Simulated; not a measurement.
## Electronic structure of C₃H₆BN₃ (SMILES Bc1cncn1N) in real space

```xyz
13

C    -0.1551    0.9177    0.3483
C     1.0281    1.3593    0.9856
C     1.3600    1.7342   -1.0900
B    -1.4247    0.3072    0.8926
N     1.9410    1.8524    0.1092
N     0.1212    1.1885   -1.0085
N    -0.6918    0.9600   -2.1210
H    -1.5325    0.1271    2.0889
H    -2.3436   -0.0086    0.1548
H     1.2261    1.3248    2.0665
H     1.7892    2.0279   -2.0575
H    -0.9292   -0.0419   -2.1402
H    -1.5805    1.4588   -1.9726
```

Geometry: PBE-D3(BJ)/def2-SVP.

These are results of isolated molecule in a Gaussian basis; Kohn-Sham density functional theory, functional PBE0, not measurements.

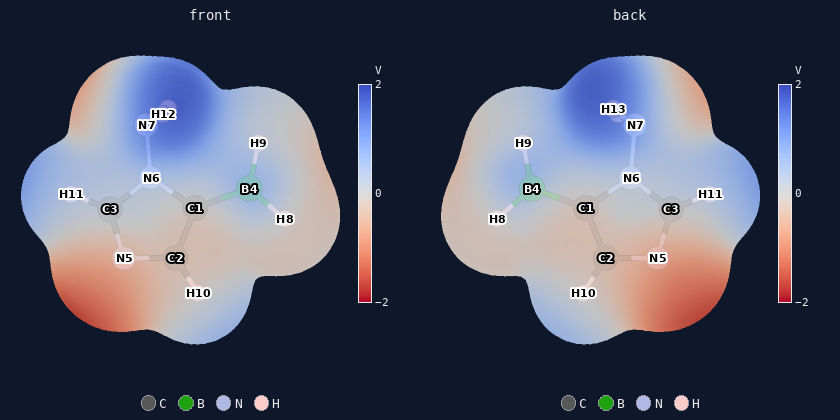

Figure 1. The molecular electrostatic potential painted on the density surface at 0.001 e/bohr³, seen from the front and from behind; red is negative and blue positive.

Describe the electrostatic potential map.

The most negative region (about −1.6 V) lies over N5, the most positive (about +1.7 V) over H12 and H13. N5 is a likely acceptor of a hydrogen bond.

How polar is the molecule by this calculation?

Its dipole moment is 2.63 D.

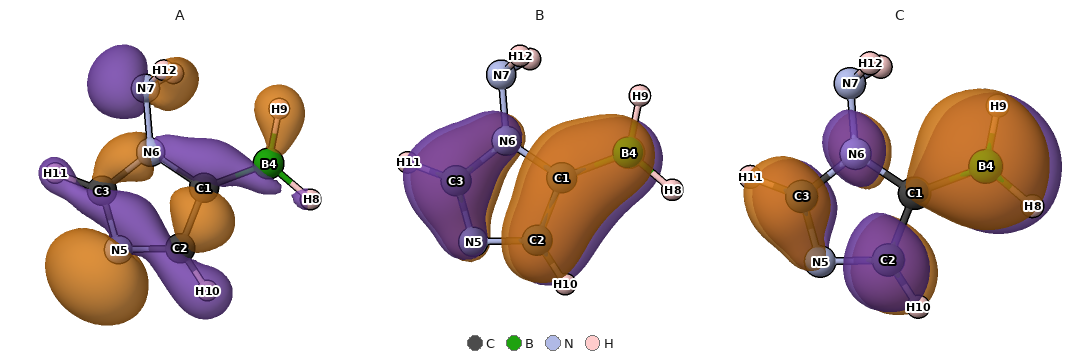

Figure 2. Three frontier orbitals at ±0.08 Å⁻³ᐟ² (orange and purple are the two phases), in no order.

Order the three orbitals by energy and name them.

A is the HOMO−1 (−8.05 eV). It lies mainly on N5 (about 55 %), N7 (about 10 %), C2 (about 10 %), C3 (about 5 %) and C1 (about 5 %). B is the HOMO (−7.38 eV). By Hirshfeld shares it lies mainly on C1 (about 30 %), C3 (about 20 %), C2 (about 20 %), B4 (about 10 %) and N6 (about 5 %). C is the LUMO (−2.06 eV). By Hirshfeld shares it lies mainly on B4 (about 40 %), C2 (about 15 %), C3 (about 10 %), C1 (about 10 %) and N6 (about 5 %).

What is the HOMO–LUMO gap?

5.32 eV between the orbital energies.

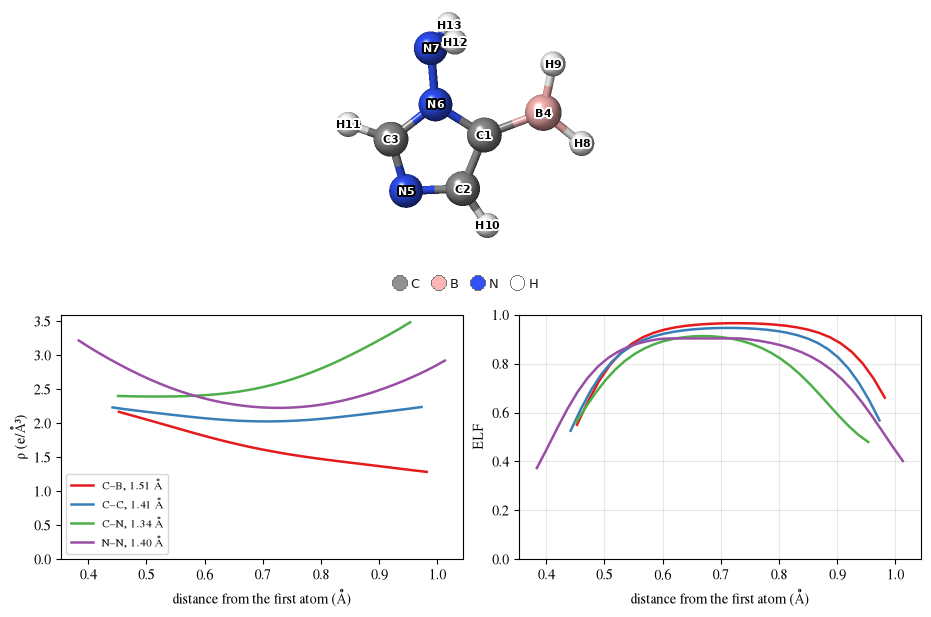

Figure 3. Total electron density and electron localisation function along straight lines between neighbouring atoms. The curves leave out the atomic cores. The structure is drawn too.

What can be read from the curves?

C–B (1.51 Å): ρ is about 1.5 e/Å³ halfway; the ELF peaks at about 0.95 between the atoms: localised, covalent bonding.
C–C (1.41 Å): ρ at the midpoint is about 2 e/Å³; the ELF peaks at about 0.95 between the atoms; localised, covalent bonding.
C–N (1.34 Å): ρ is about 2.5 e/Å³ halfway; the ELF peaks at about 0.90 between the atoms (localised, covalent bonding).
N–N (1.40 Å): ρ at the midpoint is about 2.2 e/Å³; the ELF peaks at about 0.90 between the atoms: a covalent bond.

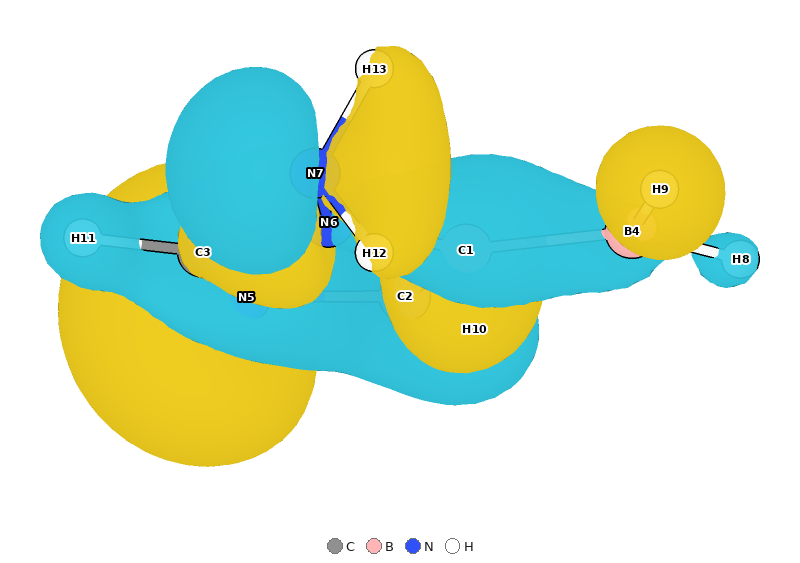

Figure 4. The HOMO−1 at ±0.08 Å⁻³ᐟ² (yellow and cyan are the two phases), seen from one side.

Where does this orbital lie, and at what energy?

It lies mainly on N5 (about 55 %), N7 (about 10 %), C2 (about 10 %), C3 (about 5 %) and C1 (about 5 %). Its energy is −8.05 eV.

The run behind this (13 atoms in its input) took 8.1 s on 2 threads of Intel Xeon Platinum 8259CL (Skylake/Cascade Lake). The command was `dft run input.yaml --threads 2 --pin off --max-ram 5220MiB --events-out events.jsonl --progress --plain --runs-dir runs`. The host was shared with other jobs. The program was a development build.
